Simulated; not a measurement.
Geometry relaxation of CoSi₁₆ (part 1 of 2)

CoSi₁₆ (defect cell, 17 atoms in the cell), computed with DFT r2SCAN-D3(BJ), scalar-relativistic, plane waves, PAW, PAW set soft_1, spin-polarised.

It belongs to a series of runs on one base structure; here: end point B relaxed. Figures and captions count atoms from 1; the log counts them from 0 in places.

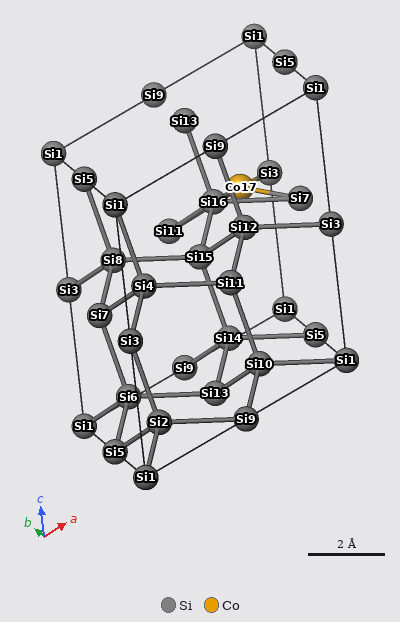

**Figure 1.** The structure as given in the input (ball-and-stick view of the cell of the calculation, seen slightly off an axis; atoms are numbered from 1 in the order of the input). An atom can appear more than once, as a periodic image. Near neighbours in the periodic cell (some may lie outside the picture): Si has 4 Si at 2.35 Å; Si has 1 Co at 2.22 to 2.28 Å and 4 Si at 2.35 Å; Co has 6 Si at 2.22 to 2.28 Å.

Input file:
```yaml
crystal:
  lattice:
    - [0.0, 5.43, 5.43]
    - [5.43, 0.0, 5.43]
    - [5.43, 5.43, 0.0]
  atoms:
    - { symbol: Si, position: [0.0, 0.0, 0.0] }
    - { symbol: Si, position: [0.125, 0.125, 0.125] }
    - { symbol: Si, position: [0.0, 0.0, 0.5] }
    - { symbol: Si, position: [0.125, 0.125, 0.625] }
    - { symbol: Si, position: [0.0, 0.5, 0.0] }
    - { symbol: Si, position: [0.125, 0.625, 0.125] }
    - { symbol: Si, position: [0.0, 0.5, 0.5] }
    - { symbol: Si, position: [0.125, 0.625, 0.625] }
    - { symbol: Si, position: [0.5, 0.0, 0.0] }
    - { symbol: Si, position: [0.625, 0.125, 0.125] }
    - { symbol: Si, position: [0.5, 0.0, 0.5] }
    - { symbol: Si, position: [0.625, 0.125, 0.625] }
    - { symbol: Si, position: [0.5, 0.5, 0.0] }
    - { symbol: Si, position: [0.625, 0.625, 0.125] }
    - { symbol: Si, position: [0.5, 0.5, 0.5] }
    - { symbol: Si, position: [0.625, 0.625, 0.625] }
    - { symbol: Co, position: [0.80635852, 0.81287004, 0.56466874], spin: 1.0 }
magnetization:
  spin_polarized: true
basis:
  ecutwfc: 500.0
kpoints:
  mp_grid: { grid: [2, 2, 2] }
hamiltonian:
  xc: r2scan
  dispersion: d3bj
  pseudopotentials: { kind: paw, paw: { folder: soft_1 } }
scf:
  occupations: { method: gaussian, width: 0.05 }
  lower_state_search: "off"
relax:
  f_tol: 0.03
  max_steps: 60
  adjacent_minimum: "off"
```

Hardware: 4 threads of Arm Neoverse V2, 24 GiB of memory available, shared host.

Command:
```bash
dft run input.yaml --threads 4 --pin off --max-ram 10240MiB --backend cpu --events-out ev --progress --plain --runs-dir out
```

What the program printed:
```
Warning: the engine holds no damping parameters fitted to this dispersion correction and functional, so the run takes those fitted to r2scan beside the three-body term, which d3bj leaves out (hamiltonian.dispersion, under Limitations)
Engine: dft, aarch64-unknown-linux-gnu
Pseudopotentials: kind: paw
Pseudopotential: Si, paw, valence charge 4, recommended cutoff 500 eV (meta_gga), [file]
Pseudopotential: Co, paw, valence charge 17, recommended cutoff 500 eV (meta_gga), [file]
Functional definition: r2SCAN
  parameter k0 = 0.174
  parameter k1 = 0.065
  parameter a1 = 4.9479
  exchange = r2scan_x(k0 = k0, k1 = k1, a1 = a1)
  correlation = r2scan_c
Crystal: 17 atoms, lattice volume = 320.206 Å³
Basis set: ecut = 500 eV, 8099 PW (Γ), exchange–correlation on 240×240×240 points (64 copies of the dense FFT grid, shifted against one another)
Bands: 58, of which v1, the nominal top of the filled ones, is band 41 counted from 1 (40 counted from 0)
Symmetry: 1 space group operations
Space group: P1 (ITA 1), of the structure as read, at distance tolerance 6.8e-5 Å
Magnetic group: BNS 1.1 (UNI 1), of the structure as read, at distance tolerance 6.8e-5 Å
k-points: 8
Non-local potential: Si, projectors of the file, l = 0: 2, l = 1: 2, l = 2: 1
Non-local potential: Co, projectors of the file, l = 0: 3, l = 1: 2, l = 2: 3, l = 3: 1
PAW form: soft (Blöchl's): semilocal exchange-correlation on the pseudo side does not see the compensation charge
PAW frozen core: Si, regenerated for the run's functional (the file was generated under x = pbe(κ = 0.804, μ = 0.2195149727645171), c = pbe(β = 0.06672455060314922))
PAW frozen core: Co, regenerated for the run's functional (the file was generated under x = pbe(κ = 0.804, μ = 0.2195149727645171), c = pbe(β = 0.06672455060314922))
PAW one-centre angular grid: Si, 302 points (default); XC on 160 Gauss nodes
PAW one-centre angular grid: Co, 590 points (default); XC on 160 Gauss nodes
Initial density: superposition of atomic densities (chi_scale 0.1, normalization cell)
Starting moments: Σ|m| = 1 μB on 1 of 17 sites
Initial wavefunctions: pseudopotential atomic-orbital guess
Functional: x = r2scan, c = r2scan; τ floored in thin density (d = 2e-4 eV/Å³)
SCF iter   1: F=-15325.099384 eV  HF=-15359.765274 eV  |F-HF|=3.47e1  |Δ(HF+E_count)|=         —  Δρ=7.25e-2 (↑3.91e-2 ↓7.25e-2)  dr2=4.47e1  dr2_τ=1.26e-1  dr2_m=1.02e0  M=0.247 μB ∫|m|=0.398 μB  β_m=0.30  ethr=3.10e-3  ⟨swp⟩=10.8  Hψ=5515  notcnv=0  defer=43
preconditioner: auto → Resta (q_TF=auto, 2.170 Å⁻¹)  ε∞=5.3  [insulator: Δε(μ)=0.176 eV  Ē_g=8.563 eV  σ=0.050 eV  W_gap=0.99  n_scr=58 (ndim 8)  ℏωp=17.7 eV  f_vac=0.000  D(μ)=0.23/eV (n_scr^D=0)  ε∞_Penn≈5.3]
spin=Collinear: Resta preconditioning applied to the charge; magnetization (m = ρ↑ − ρ↓) channel mixes plain (no charge-response kernel on spin).
SCF iter   2: F=-15290.352228 eV  HF=-15359.090622 eV  |F-HF|=6.87e1  |Δ(HF+E_count)|=   6.75e-1  Δρ=9.69e-2 (↑6.63e-2 ↓9.69e-2)  dr2=7.45e1  dr2_τ=2.08e-1  dr2_m=7.90e-1  M=1.857 μB ∫|m|=1.903 μB  β_m=1.00  ethr=3.10e-3  ⟨swp⟩=5.0  Hψ=2298  notcnv=0  defer=163  κ⁻¹=1.0e0(r=1)
preconditioner: auto → Kerker (q_TF=auto, 2.170 Å⁻¹)  [metal: Δε(μ)=0.018 eV  Ē_g=8.185 eV  σ=0.050 eV  W_gap=0.20  n_scr=58 (ndim 8)  ℏωp=17.7 eV  f_vac=0.000  D(μ)=18.79/eV (n_scr^D=168)]
spin=Collinear: Kerker preconditioning applied to the charge; magnetization (m = ρ↑ − ρ↓) channel mixes plain (no charge-response kernel on spin).
SCF iter   3: F=-15344.729859 eV  HF=-15356.682354 eV  |F-HF|=1.20e1  |Δ(HF+E_count)|=    2.41e0  Δρ=5.72e-2 (↑1.65e-2 ↓5.72e-2)  dr2=1.73e1  dr2_τ=4.45e-2  dr2_m=2.10e0  M=0.359 μB ∫|m|=0.609 μB  β_m=0.30  ethr=3.10e-3  ⟨swp⟩=4.2  Hψ=2332  notcnv=0  defer=137  κ⁻¹=6.0e-4(r=2)
SCF iter   4: F=-15323.659232 eV  HF=-15356.941602 eV  |F-HF|=3.33e1  |Δ(HF+E_count)|=   2.59e-1  Δρ=6.65e-2 (↑3.87e-2 ↓6.65e-2)  dr2=3.76e1  dr2_τ=1.00e-1  dr2_m=5.92e-1  M=1.959 μB ∫|m|=2.124 μB  β_m=1.00  ethr=3.10e-3  ⟨swp⟩=4.1  Hψ=1939  notcnv=0  defer=160  κ⁻¹=1.4e-4(r=3)
SCF iter   5: F=-15353.919253 eV  HF=-15355.213167 eV  |F-HF|=1.29e0  |Δ(HF+E_count)|=    1.73e0  Δρ=2.21e-2 (↑2.21e-2 ↓6.83e-3)  dr2=2.62e0  dr2_τ=2.96e-2  dr2_m=2.41e-1  M=1.499 μB ∫|m|=1.750 μB  β_m=0.30  ethr=3.10e-3  ⟨swp⟩=3.2  Hψ=1795  notcnv=0  defer=140  κ⁻¹=6.8e-5(r=4)
SCF iter   6: F=-15353.268965 eV  HF=-15355.651869 eV  |F-HF|=2.38e0  |Δ(HF+E_count)|=   4.39e-1  Δρ=1.94e-2 (↑1.94e-2 ↓1.24e-2)  dr2=3.43e0  dr2_τ=5.55e-3  dr2_m=6.41e-2  M=1.500 μB ∫|m|=1.780 μB  β_m=1.00  ethr=3.10e-3  ⟨swp⟩=1.8  Hψ=1178  notcnv=0  defer=137  κ⁻¹=1.5e-6(r=5)
SCF iter   7: F=-15354.030154 eV  HF=-15355.917992 eV  |F-HF|=1.89e0  |Δ(HF+E_count)|=   2.66e-1  Δρ=1.34e-2 (↑1.32e-2 ↓1.34e-2)  dr2=2.44e0  dr2_τ=3.83e-3  dr2_m=1.66e-3  M=1.500 μB ∫|m|=1.781 μB  β_m=0.30  ethr=3.10e-3  ⟨swp⟩=1.5  Hψ=863  notcnv=0  defer=137  κ⁻¹=1.4e-6(r=6)
SCF iter   8: F=-15354.029884 eV  HF=-15355.987156 eV  |F-HF|=1.96e0  |Δ(HF+E_count)|=   6.92e-2  Δρ=2.72e-2 (↑6.49e-3 ↓2.72e-2)  dr2=2.55e0  dr2_τ=8.69e-3  dr2_m=5.02e-1  M=0.943 μB ∫|m|=1.239 μB  β_m=0.30  ethr=3.01e-3  ⟨swp⟩=2.6  Hψ=1395  notcnv=0  defer=139  κ⁻¹=1.2e-6(r=7)
SCF iter   9: F=-15354.650203 eV  HF=-15355.985495 eV  |F-HF|=1.34e0  |Δ(HF+E_count)|=   1.66e-3  Δρ=2.11e-2 (↑3.62e-3 ↓2.11e-2)  dr2=1.64e0  dr2_τ=2.31e-3  dr2_m=3.00e-1  M=0.931 μB ∫|m|=1.192 μB  β_m=0.30  ethr=3.01e-3  ⟨swp⟩=1.6  Hψ=1083  notcnv=0  defer=139  κ⁻¹=8.6e-8(r=8)
SCF iter  10: F=-15354.463346 eV  HF=-15356.021118 eV  |F-HF|=1.56e0  |Δ(HF+E_count)|=   3.56e-2  Δρ=2.03e-2 (↑4.42e-3 ↓2.03e-2)  dr2=1.85e0  dr2_τ=2.59e-3  dr2_m=2.18e-1  M=0.841 μB ∫|m|=1.105 μB  β_m=0.30  ethr=2.02e-3  ⟨swp⟩=1.0  Hψ=938  notcnv=0  defer=143  κ⁻¹=2.1e-7(r=8)
SCF iter  11: F=-15353.474462 eV  HF=-15356.083583 eV  |F-HF|=2.61e0  |Δ(HF+E_count)|=   6.25e-2  Δρ=2.49e-2 (↑7.20e-3 ↓2.49e-2)  dr2=3.11e0  dr2_τ=4.22e-3  dr2_m=2.57e-1  M=0.713 μB ∫|m|=0.959 μB  β_m=0.30  ethr=2.02e-3  ⟨swp⟩=1.0  Hψ=848  notcnv=0  defer=143  κ⁻¹=4.3e-7(r=8)
SCF iter  12: F=-15352.298112 eV  HF=-15356.183785 eV  |F-HF|=3.89e0  |Δ(HF+E_count)|=   1.00e-1  Δρ=2.86e-2 (↑1.02e-2 ↓2.86e-2)  dr2=4.57e0  dr2_τ=5.02e-3  dr2_m=2.69e-1  M=0.591 μB ∫|m|=0.834 μB  β_m=0.30  ethr=2.02e-3  ⟨swp⟩=1.0  Hψ=938  notcnv=0  defer=143  κ⁻¹=3.0e-6(r=8)
SCF iter  13: F=-15353.615145 eV  HF=-15356.075344 eV  |F-HF|=2.46e0  |Δ(HF+E_count)|=   1.08e-1  Δρ=2.17e-2 (↑7.84e-3 ↓2.17e-2)  dr2=2.87e0  dr2_τ=2.80e-3  dr2_m=1.49e-1  M=0.562 μB ∫|m|=0.806 μB  β_m=0.30  ethr=2.02e-3  ⟨swp⟩=2.0  Hψ=1011  notcnv=0  defer=141  κ⁻¹=2.1e-6(r=8)
SCF iter  14: F=-15351.407084 eV  HF=-15356.327157 eV  |F-HF|=4.92e0  |Δ(HF+E_count)|=   2.52e-1  Δρ=2.75e-2 (↑1.39e-2 ↓2.75e-2)  dr2=5.61e0  dr2_τ=5.58e-3  dr2_m=1.44e-1  M=0.495 μB ∫|m|=0.713 μB  β_m=0.30  ethr=2.02e-3  ⟨swp⟩=1.6  Hψ=1085  notcnv=0  defer=141  κ⁻¹=3.5e-6(r=8)
SCF iter  15: F=-15350.354499 eV  HF=-15356.479901 eV  |F-HF|=6.13e0  |Δ(HF+E_count)|=   1.53e-1  Δρ=2.89e-2 (↑1.74e-2 ↓2.89e-2)  dr2=7.00e0  dr2_τ=5.84e-3  dr2_m=1.07e-1  M=0.448 μB ∫|m|=0.644 μB  β_m=0.94  ethr=2.02e-3  ⟨swp⟩=1.0  Hψ=938  notcnv=0  defer=143
Mixer restart at iter 15: flushing history
spin-set hold released at iteration 15 (site moments' squared step at or under half its running peak, from the soft ceiling on): the magnetisation degrees of freedom join the quasi-Newton model from the next iteration; the mixer history was flushed
SCF iter  16: F=-15345.421940 eV  HF=-15356.495428 eV  |F-HF|=1.11e1  |Δ(HF+E_count)|=   1.55e-2  Δρ=5.01e-2 (↑1.81e-2 ↓5.01e-2)  dr2=1.18e1  dr2_τ=3.65e-2  dr2_m=8.64e-1  M=1.403 μB ∫|m|=1.502 μB  β_m=0.62  ethr=2.02e-3  ⟨swp⟩=3.5  Hψ=1873  notcnv=0  defer=145  κ⁻¹=1.0e0(r=1)
SCF iter  17: F=-15354.787546 eV  HF=-15356.020584 eV  |F-HF|=1.23e0  |Δ(HF+E_count)|=   4.75e-1  Δρ=1.30e-2 (↑7.43e-3 ↓1.30e-2)  dr2=1.51e0  dr2_τ=1.67e-3  dr2_m=2.60e-2  M=0.589 μB ∫|m|=0.818 μB  β_m=1.20  ethr=2.02e-3  ⟨swp⟩=3.1  Hψ=1966  notcnv=0  defer=141  κ⁻¹=3.9e-4(r=2)
SCF iter  18: F=-15355.734286 eV  HF=-15355.894511 eV  |F-HF|=1.60e-1  |Δ(HF+E_count)|=   1.26e-1  Δρ=3.84e-3 (↑3.84e-3 ↓3.71e-3)  dr2=2.41e-1  dr2_τ=2.52e-4  dr2_m=6.69e-4  M=0.702 μB ∫|m|=0.999 μB  β_m=1.20  ethr=1.87e-3  ⟨swp⟩=1.6  Hψ=1106  notcnv=0  defer=143  κ⁻¹=3.4e-4(r=3)
SCF iter  19: F=-15355.616456 eV  HF=-15355.905969 eV  |F-HF|=2.90e-1  |Δ(HF+E_count)|=   1.15e-2  Δρ=1.08e-2 (↑1.96e-3 ↓1.08e-2)  dr2=3.99e-1  dr2_τ=1.87e-3  dr2_m=6.61e-2  M=1.053 μB ∫|m|=1.393 μB  β_m=1.20  ethr=2.98e-4  ⟨swp⟩=3.3  Hψ=1459  notcnv=0  defer=144  κ⁻¹=4.7e-5(r=4)
SCF iter  20: F=-15355.845275 eV  HF=-15355.892023 eV  |F-HF|=4.67e-2  |Δ(HF+E_count)|=   1.39e-2  Δρ=5.19e-3 (↑1.26e-3 ↓5.19e-3)  dr2=9.78e-2  dr2_τ=4.89e-4  dr2_m=1.33e-2  M=1.094 μB ∫|m|=1.373 μB  β_m=1.20  ethr=2.98e-4  ⟨swp⟩=2.0  Hψ=1169  notcnv=0  defer=144  κ⁻¹=3.0e-5(r=5)
SCF iter  21: F=-15355.914135 eV  HF=-15355.898867 eV  |F-HF|=1.53e-2  |Δ(HF+E_count)|=   6.84e-3  Δρ=9.48e-4 (↑3.19e-4 ↓9.48e-4)  dr2=6.31e-3  dr2_τ=2.00e-5  dr2_m=5.81e-4  M=1.151 μB ∫|m|=1.363 μB  β_m=1.20  ethr=1.21e-4  ⟨swp⟩=2.2  Hψ=1408  notcnv=0  defer=144  κ⁻¹=5.6e-6(r=6)
SCF iter  22: F=-15355.922049 eV  HF=-15355.914034 eV  |F-HF|=8.01e-3  |Δ(HF+E_count)|=   1.52e-2  Δρ=4.99e-4 (↑4.99e-4 ↓3.19e-4)  dr2=1.50e-3  dr2_τ=6.20e-6  dr2_m=1.75e-4  M=1.213 μB ∫|m|=1.414 μB  β_m=1.20  ethr=7.79e-6  ⟨swp⟩=2.0  Hψ=1526  notcnv=0  defer=144  κ⁻¹=2.3e-6(r=7)
SCF iter  23: F=-15355.924043 eV  HF=-15355.917130 eV  |F-HF|=6.91e-3  |Δ(HF+E_count)|=   3.10e-3  Δρ=1.10e-3 (↑3.47e-4 ↓1.10e-3)  dr2=2.75e-3  dr2_τ=1.20e-5  dr2_m=1.33e-3  M=1.264 μB ∫|m|=1.462 μB  β_m=1.20  ethr=1.85e-6  ⟨swp⟩=2.0  Hψ=927  notcnv=0  defer=144  κ⁻¹=3.9e-7(r=8)
SCF iter  24: F=-15355.927187 eV  HF=-15355.917351 eV  |F-HF|=9.84e-3  |Δ(HF+E_count)|=   2.21e-4  Δρ=6.02e-4 (↑2.89e-4 ↓6.02e-4)  dr2=7.10e-4  dr2_τ=3.79e-6  dr2_m=4.07e-4  M=1.274 μB ∫|m|=1.466 μB  β_m=1.20  ethr=1.85e-6  ⟨swp⟩=2.0  Hψ=1452  notcnv=0  defer=144  κ⁻¹=3.8e-7(r=8)
[...]
Mixer restart at iter 46: flushing history
  greatest PAW one-centre occupation: 1.003 electrons in one spin orbital (limit 2), on the Co atom at site 16 (counted from 0), in its partial waves of l = 1
relax step   1: F+E_penalty+E_count = -15355.97782504 eV  Δ(F+E_penalty+E_count) = +0.000e0 eV  max|allowed force component| = 1.387e0 eV/Å  Δτ_max = 0.0000 Å  (51 SCF iters, dr2 threshold 2.25e-5 eV, accepted)
Initial density: handed on by an earlier stage of this run
Starting moments: Σ|m| = 1 μB on 1 of 17 sites; this step starts from the density that it was given
Initial wavefunctions: those handed on with the density
preconditioner: auto → Kerker (q_TF=auto, 2.170 Å⁻¹)  [metal: Δε(μ)=0.019 eV  Ē_g=8.127 eV  σ=0.050 eV  W_gap=0.21  n_scr=58 (ndim 8)  ℏωp=17.7 eV  f_vac=0.000  D(μ)=7.87/eV (n_scr^D=58)]
spin=Collinear: Kerker preconditioning applied to the charge; magnetization (m = ρ↑ − ρ↓) channel mixes plain (no charge-response kernel on spin).
relax step   2: F+E_penalty+E_count = -15356.20163656 eV  Δ(F+E_penalty+E_count) = -2.238e-1 eV  max|allowed force component| = 5.576e-1 eV/Å  Δτ_max = 0.0816 Å  (7 SCF iters, dr2 threshold 1.00e-4 eV, accepted)
preconditioner: auto → Kerker (q_TF=auto, 2.170 Å⁻¹)  [metal: Δε(μ)=0.010 eV  Ē_g=8.110 eV  σ=0.050 eV  W_gap=0.12  n_scr=58 (ndim 8)  ℏωp=17.7 eV  f_vac=0.000  D(μ)=7.80/eV (n_scr^D=58)]
spin=Collinear: Kerker preconditioning applied to the charge; magnetization (m = ρ↑ − ρ↓) channel mixes plain (no charge-response kernel on spin).
relax step   3: F+E_penalty+E_count = -15356.26326076 eV  Δ(F+E_penalty+E_count) = -6.162e-2 eV  max|allowed force component| = 1.401e-1 eV/Å  Δτ_max = 0.0568 Å  (9 SCF iters, dr2 threshold 1.94e-5 eV, accepted)
preconditioner: auto → Kerker (q_TF=auto, 2.170 Å⁻¹)  [metal: Δε(μ)=0.027 eV  Ē_g=8.120 eV  σ=0.050 eV  W_gap=0.30  n_scr=58 (ndim 8)  ℏωp=17.7 eV  f_vac=0.000  D(μ)=3.03/eV (n_scr^D=14)]
spin=Collinear: Kerker preconditioning applied to the charge; magnetization (m = ρ↑ − ρ↓) channel mixes plain (no charge-response kernel on spin).
preconditioner: auto → Resta (q_TF=auto, 2.170 Å⁻¹)  ε∞=5.8  [insulator: Δε(μ)=0.052 eV  Ē_g=8.122 eV  σ=0.050 eV  W_gap=0.54  n_scr=58 (ndim 8)  ℏωp=17.7 eV  f_vac=0.000  D(μ)=2.48/eV (n_scr^D=14)  ε∞_Penn≈5.8]
spin=Collinear: Resta preconditioning applied to the charge; magnetization (m = ρ↑ − ρ↓) channel mixes plain (no charge-response kernel on spin).
relax step   4: F+E_penalty+E_count = -15356.27725737 eV  Δ(F+E_penalty+E_count) = -1.400e-2 eV  max|allowed force component| = 1.379e-1 eV/Å  Δτ_max = 0.0378 Å  (9 SCF iters, dr2 threshold 1.24e-6 eV, accepted)
preconditioner: auto → Resta (q_TF=auto, 2.170 Å⁻¹)  ε∞=5.8  [insulator: Δε(μ)=0.144 eV  Ē_g=8.117 eV  σ=0.050 eV  W_gap=0.96  n_scr=58 (ndim 8)  ℏωp=17.7 eV  f_vac=0.000  D(μ)=0.52/eV (n_scr^D=0)  ε∞_Penn≈5.8]
spin=Collinear: Resta preconditioning applied to the charge; magnetization (m = ρ↑ − ρ↓) channel mixes plain (no charge-response kernel on spin).
relax step   5: F+E_penalty+E_count = -15356.28116445 eV  Δ(F+E_penalty+E_count) = -3.907e-3 eV  max|allowed force component| = 8.948e-2 eV/Å  Δτ_max = 0.0284 Å  (11 SCF iters, dr2 threshold 1.20e-6 eV, accepted)
preconditioner: auto → Resta (q_TF=auto, 2.170 Å⁻¹)  ε∞=5.8  [insulator: Δε(μ)=0.128 eV  Ē_g=8.120 eV  σ=0.050 eV  W_gap=0.92  n_scr=58 (ndim 8)  ℏωp=17.7 eV  f_vac=0.000  D(μ)=0.90/eV (n_scr^D=0)  ε∞_Penn≈5.8]
spin=Collinear: Resta preconditioning applied to the charge; magnetization (m = ρ↑ − ρ↓) channel mixes plain (no charge-response kernel on spin).
relax step   6: F+E_penalty+E_count = -15356.28411684 eV  Δ(F+E_penalty+E_count) = -2.952e-3 eV  max|allowed force component| = 5.060e-2 eV/Å  Δτ_max = 0.0209 Å  (7 SCF iters, dr2 threshold 3.37e-6 eV, accepted)
preconditioner: auto → Resta (q_TF=auto, 2.170 Å⁻¹)  ε∞=5.8  [insulator: Δε(μ)=0.124 eV  Ē_g=8.120 eV  σ=0.050 eV  W_gap=0.91  n_scr=58 (ndim 8)  ℏωp=17.7 eV  f_vac=0.000  D(μ)=0.93/eV (n_scr^D=0)  ε∞_Penn≈5.8]
spin=Collinear: Resta preconditioning applied to the charge; magnetization (m = ρ↑ − ρ↓) channel mixes plain (no charge-response kernel on spin).
relax step   7: F+E_penalty+E_count = -15356.28497263 eV  Δ(F+E_penalty+E_count) = -8.558e-4 eV  max|allowed force component| = 1.983e-2 eV/Å  Δτ_max = 0.0066 Å  (11 SCF iters, accepted)
preconditioner: auto → Resta (q_TF=auto, 2.170 Å⁻¹)  ε∞=5.8  [insulator: Δε(μ)=0.110 eV  Ē_g=8.120 eV  σ=0.050 eV  W_gap=0.88  n_scr=58 (ndim 8)  ℏωp=17.7 eV  f_vac=0.000  D(μ)=1.17/eV (n_scr^D=0)  ε∞_Penn≈5.8]
spin=Collinear: Resta preconditioning applied to the charge; magnetization (m = ρ↑ − ρ↓) channel mixes plain (no charge-response kernel on spin).
relax step   8: F+E_penalty+E_count = -15356.28522415 eV  Δ(F+E_penalty+E_count) = -2.515e-4 eV  max|allowed force component| = 9.726e-3 eV/Å  Δτ_max = 0.0055 Å  (10 SCF iters, accepted)
preconditioner: auto → Resta (q_TF=auto, 2.170 Å⁻¹)  ε∞=5.8  [insulator: Δε(μ)=0.095 eV  Ē_g=8.120 eV  σ=0.050 eV  W_gap=0.81  n_scr=58 (ndim 8)  ℏωp=17.7 eV  f_vac=0.000  D(μ)=1.54/eV (n_scr^D=0)  ε∞_Penn≈5.8]
spin=Collinear: Resta preconditioning applied to the charge; magnetization (m = ρ↑ − ρ↓) channel mixes plain (no charge-response kernel on spin).
relax step   9: F+E_penalty+E_count = -15356.28531086 eV  Δ(F+E_penalty+E_count) = -8.671e-5 eV  max|allowed force component| = 5.189e-3 eV/Å  Δτ_max = 0.0033 Å  (9 SCF iters, accepted)
```

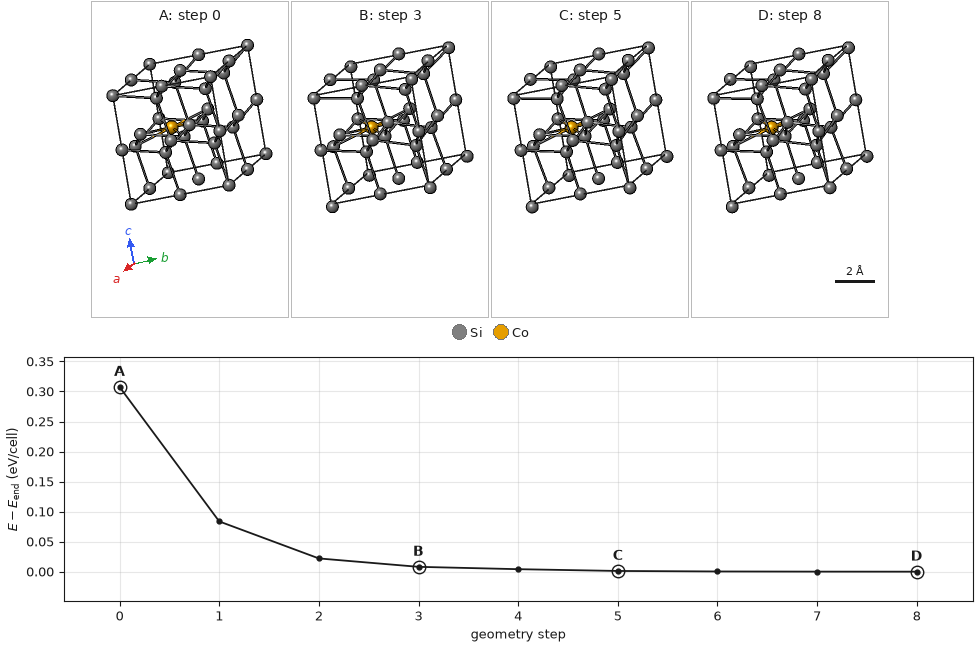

**Figure 2.** Frames of the relaxation (ball-and-stick view of the cell of the calculation (origin shifted), with bonded neighbours outside it, seen slightly off an axis) above the curves, on which the letters mark them (the first geometry is step 0 here and step 1 in the log).

Run time: the r2SCAN-D3(BJ) relaxation behind this (17 atoms in its input) needed 7.8 min of wall time on 4 threads of Arm Neoverse V2. The machine was shared with other jobs. The program was a development build.
